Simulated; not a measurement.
# Calculations on BSiH₅OF₂

## 1. Relaxation

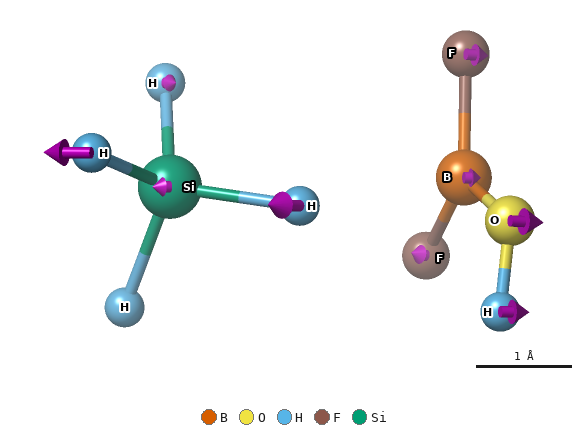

A relaxation of BSiH$_{5}$OF$_{2}$. The starting structure is drawn; purple arrows show the displacements, at their true length. The two geometries are superimposed by the best rigid fit.

The picture is a ball-and-stick view, seen from a free direction.

The run was meant to prepare an end point of a later path (reaction) calculation, from a guessed geometry; whether the relaxed structure still is that end point isn't judged here.

Level of theory: RKS r2SCAN-D4/def2-SVP. Set-up: no spin polarisation; force threshold 0.03 eV/Å; at most 50 steps.

Question: Which element moves most?

Answer: Hydrogen: up to 0.56 Å, against 0.40 Å for oxygen.

Question: What happened in the run?

Answer: After 11 geometry steps the energy has fallen by 3.95 kcal/mol. Largest force component: 0.99 eV/Å at the start, 0.025 eV/Å at the end. The largest move after the best rigid fit is that of an H atom, 0.56 Å. By element the largest moves are H 0.56 Å, O 0.40 Å, F 0.27 Å, Si 0.20 Å, B 0.19 Å. Near-neighbour distances that change, for instance: B–O 1.376 → 1.345 Å, H–Si 1.472 → 1.494 Å, H–Si 1.496 → 1.491 Å. Among the angles between lasting bonds that change: H–Si–H 105.6° → 108.8°, H–Si–H 111.3° → 109.0°.

## 2. Relaxation

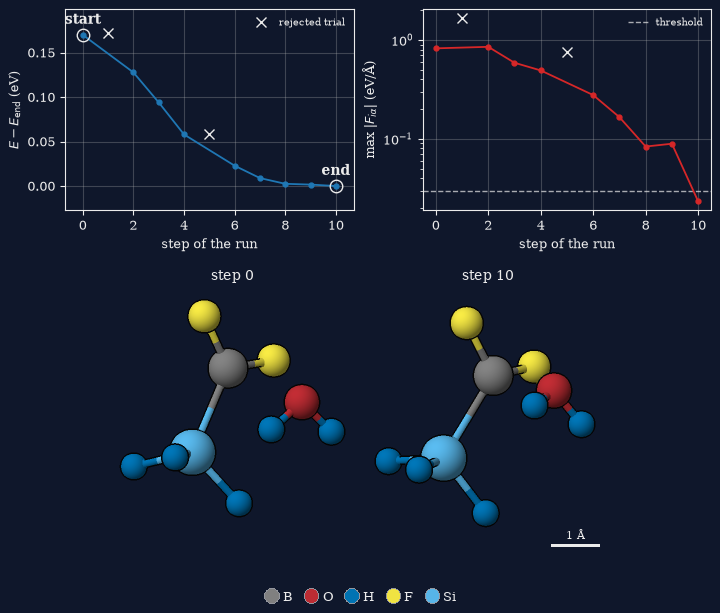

First and last geometry of a relaxation of BSiH$_{5}$OF$_{2}$, with the history of the run. A ball-and-stick model, seen at a tilt.

The run was meant to prepare an end point of a later path (reaction) calculation, from a guessed geometry; whether the relaxed structure still is that end point isn't judged here.

All numbers below come from RKS r2SCAN-D4/def2-SVP. Set-up: no spin polarisation; force threshold 0.03 eV/Å; at most 50 steps.

What do the curves and the structures tell?

Answer. It converged. The energy falls by 0.170 eV in 8 accepted moves (10 points after the start). The largest force component goes from 0.82 to 0.023 eV/Å. The line search rejected the trial steps at points 1, 5 of the run, counted from 0. The largest move after the best rigid fit is that of an H atom, 0.54 Å. By element the largest moves are H 0.54 Å, B 0.40 Å, O 0.39 Å, F 0.34 Å, Si 0.15 Å. Some distances before and after: B–O 2.602 → 1.896 Å, B–Si 1.975 → 2.046 Å, B–F 1.327 → 1.347 Å, H–O 0.985 → 0.971 Å. Bond angles that change, for instance: F–B–Si 121.6° → 118.4°, F–B–Si 121.7° → 118.7°, H–O–H 103.5° → 105.9°.

```
step  E − E(0), eV  largest force component, eV/Å      note
   0        0.0000                         0.8232          
   1        0.0019                         1.6723  rejected
   2       -0.0422                         0.8532          
   3       -0.0759                         0.5886          
   4       -0.1120                         0.4925          
   5       -0.1113                         0.7574  rejected
   6       -0.1472                         0.2775          
   7       -0.1611                         0.1659          
   8       -0.1675                         0.0837          
   9       -0.1684                         0.0894          
  10       -0.1700                         0.0234
```

Limits of the set-up: the start holds two separate molecules, 2.2 Å apart at their closest, whose relative position is a soft coordinate.

## 3. Path

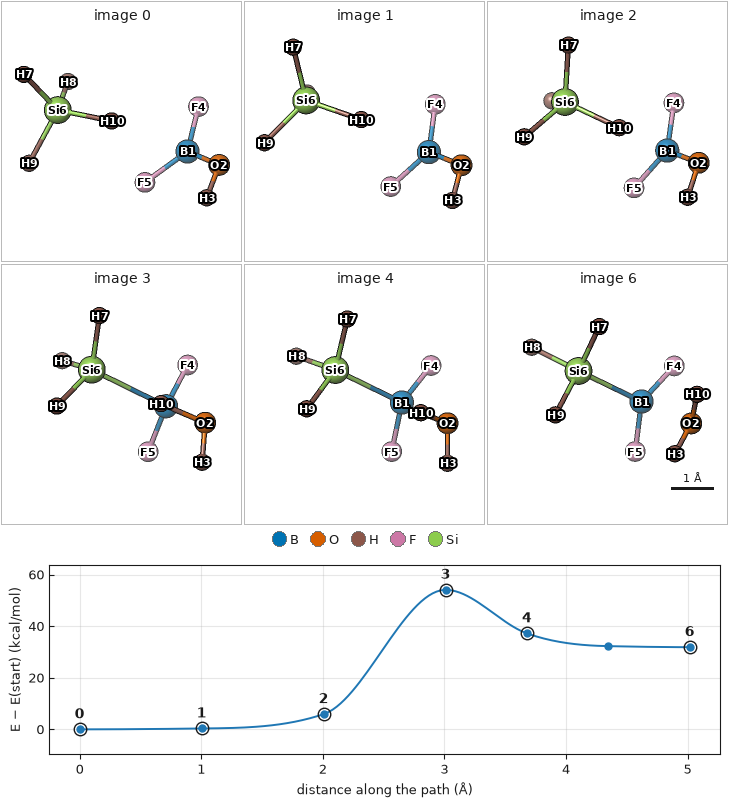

A search for the minimum-energy path of BSiH5OF2, made up at the start of BHOF₂ and SiH₄ by the nudged elastic band. Images are numbered from 0 (start) to 6 (end). A ball-and-stick model, seen from a free direction.

Level of theory: RKS r2SCAN-D4/def2-SVP. Settings: 5 movable images; climbing image; force threshold 0.05 eV/Å; iteration limit 60; starting path through a guess of the saddle point.

Read off the barrier and say what moves.

Answer. The highest point, image 3, lies 54.1 kcal/mol above the start and 22.2 kcal/mol above the end; the end is at +31.9 kcal/mol relative to the start. Breaking: B1–O2 (1.35 → 1.56 at the top → 1.90 Å), Si6–H10 (1.49 → 1.93 at the top → 3.06 Å). Forming: B1–Si6 (3.55 → 2.25 at the top → 2.05 Å), O2–H10 (2.96 → 1.21 at the top → 0.97 Å). The band converged in 28 iterations, with a climbing image at the top. At the top, the vibrational analysis gives one imaginary mode (1245i cm⁻¹), as a transition state must have.

Limits of the set-up: the start holds two separate molecules, 2.8 Å apart at their closest, whose relative position is a soft coordinate.

Wall time of the runs: r2SCAN-D4/def2-SVP relaxation (2 runs, 10 atoms), 16 to 17 s each; r2SCAN-D4/def2-SVP vibrational analysis, 44 s; r2SCAN-D4/def2-SVP path search (10 atoms), 2.9 min. They ran on 4 threads of AMD EPYC 7B13 (Zen 3). Launch command: `dft run input.yaml --threads 4 --pin off --max-ram 5120MiB --backend cpu --events-out ev --progress --plain --runs-dir out`. Each time covers all that its run computed. The hosts were shared with other jobs. The program was a development build.
